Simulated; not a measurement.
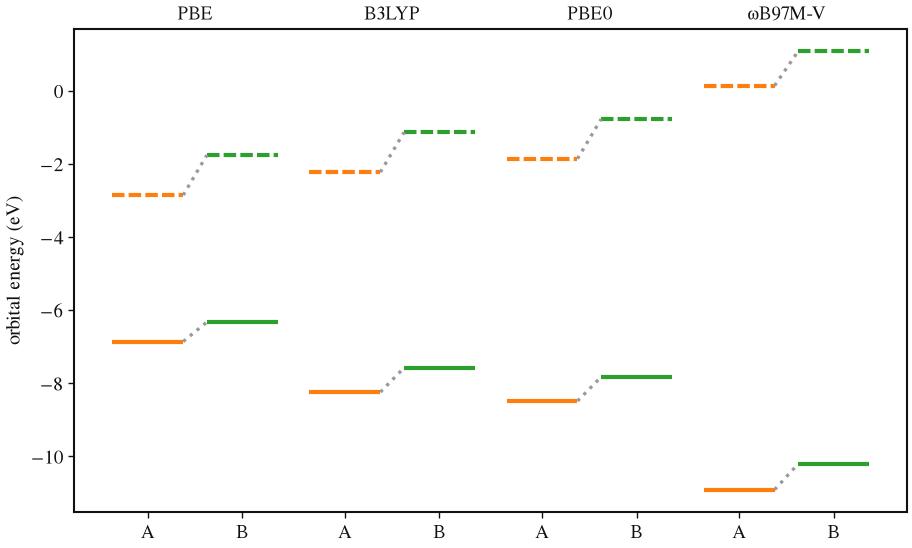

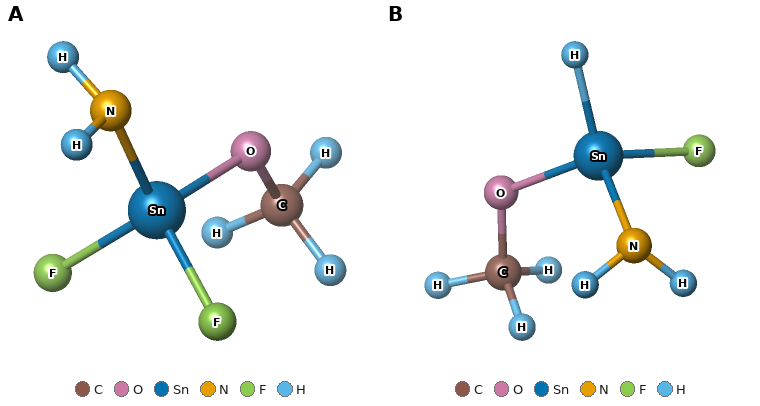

One change: A, CH₅F₂NOSn (SMILES C[O][Sn]([NH2])([F])[F]), becomes B, CH₆FNOSn (SMILES C[O][Sn@@H]([NH2])[F]). F on Sn is replaced by H. HOMO (solid) and LUMO (dashed) computed in def2-TZVPP at PBE0-D4/def2-TZVP geometries, both minima by their frequencies, gas phase. Empty levels above zero depend strongly on the basis.

### What does the change do to HOMO and LUMO?

PBE: the HOMO rises by 0.53 eV, the LUMO rises by 1.10 eV, and the separation goes from 4.00 to 4.57 eV. B3LYP: the HOMO rises by 0.66 eV, the LUMO rises by 1.09 eV, and the separation goes from 6.01 to 6.44 eV. PBE0: the HOMO rises by 0.66 eV, the LUMO rises by 1.09 eV, and the separation goes from 6.62 to 7.05 eV. ωB97M-V: the HOMO rises by 0.71 eV, the LUMO rises by 0.95 eV, and the separation goes from 11.05 to 11.29 eV.

### Do the functionals agree on the effect?

They agree on the direction for both levels; the HOMO shift lies between 0.53 and 0.71 eV and the LUMO shift between 0.95 and 1.10 eV, while the separations themselves differ by up to 7.0 eV between functionals.

Known limits of this run: core potentials past krypton; spin-orbit coupling is left out, and with Sn it can shift these values; one conformer of each flexible molecule.
